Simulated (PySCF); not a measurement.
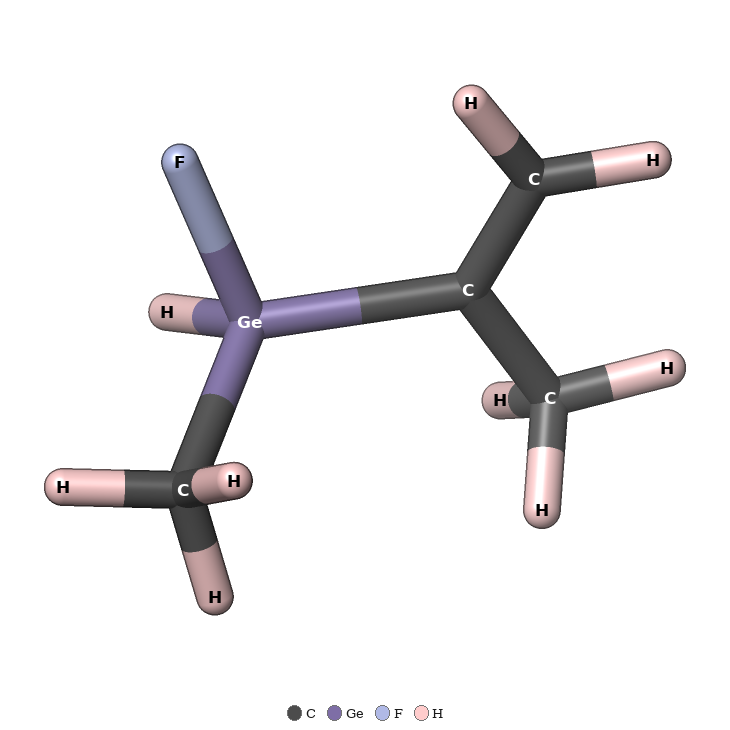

The geometry was computed by an optimisation with GFN2-xTB. No frequency run is at hand to confirm it as a minimum. Method: B3LYP/pcJ-1 (pcSseg-1 on Ge), gas phase (PySCF 2.14.0).

Q: Give the HOMO–LUMO gap at this level.

A: 7.12 eV.

Q: Give the dipole moment at this level.

A: 2.86 D.

Q: What is the HOMO energy (Kohn–Sham orbital)?

A: −7.45 eV.

The geometry is semi-empirical. Around Ge such bond lengths and angles can be off by a tenth of an ångström or more and by several degrees, and values that hang on the shape move with them.

Timing: the PySCF run behind this (15 atoms in its input) took 2.1 min of wall time on one thread of Arm Neoverse V1, with a peak memory of 1.1 GiB. The host was shared with other jobs, which can slow a run.
